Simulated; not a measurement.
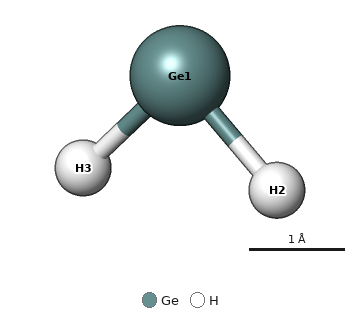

Figure 1. The structure (ball-and-stick view, seen at an oblique angle; atoms are numbered from 1 in the order of the input). Sticks mark near contacts.

# Single-point calculation of GeH₂

The run: single-point calculation of GeH₂. Method and program: r2SCAN50/def2-TZVP, RKS, dispersion D3(BJ)-ATM.

### The input
```yaml
crystal:
  periodic: [false, false, false]
  atoms:
    - symbol: Ge
      position_ang: [-5.876520, -0.145540, 0.644250]
    - symbol: H
      position_ang: [-5.467390, 0.256940, 2.131910]
    - symbol: H
      position_ang: [-4.916420, -1.417050, 0.705110]
basis:
  gaussian:
    orbitals: def2-TZVP
    ghost_atoms: [{symbol: N, position_ang: [0.000000, 0.000000, -0.531610]}, {symbol: O, position_ang: [0.000000, 0.000000, 0.531610]}]
hamiltonian: {xc: {name: r2SCAN50}, dispersion: d3bjatm}
```

Run on 1 thread of Intel Xeon @ 2.70GHz, 189 GiB of memory available, shared host.

Launch command:
```bash
dft run job.yaml --threads 1 --pin off --max-ram 2610MiB --events-out events.jsonl --progress --plain --runs-dir runs
```

### Log
```
Functional definition: r2SCAN50
  name "r2SCAN50"
  parameter a = 0.5
  parameter k0 = 0.174
  parameter k1 = 0.065
  parameter a1 = 4.9479
  exchange = (1 - a)*r2scan_x(k0 = k0, k1 = k1, a1 = a1) + a*exact_x
  correlation = r2scan_c
848 factors; their error is unknown
mean field evaluation 1: about -56546.9547 eV, gradient 8.2e0 eV
mean field evaluation 2: about -56547.1104 eV, gradient 5.1e0 eV
mean field evaluation 4: about -56547.1436 eV, gradient 2.1e-1 eV
mean field evaluation 8: about -56547.7081 eV, gradient 1.3e-2 eV
mean field -56547.70807873 eV, -2078.0899424800 hartree, gradient 3.8e-5 eV, S^2 0.000000; 0 other end points of the search recorded, 0 dependent functions left out
reference -56547.70808340 eV, -2078.0899426518 hartree; 17, 17 occupied and 105, 105 virtual orbitals, 848 factors
Total energy: -56547.71597175 eV, -2078.0902325433 hartree
```

### Summary

```json
{"quantity": "outcome", "value": "converged"}
{"quantity": "total energy", "value": "−2078.090233 hartree"}
{"quantity": "SCF energy", "value": "−2078.089943 hartree"}
{"quantity": "dispersion energy", "value": "−0.000290 hartree"}
{"quantity": "basis functions", "value": "122"}
{"quantity": "SCF solution under orbital rotations", "value": "stable"}
{"quantity": "wall time", "value": "3.3 s"}
{"quantity": "peak memory", "value": "0.19 GiB"}
```
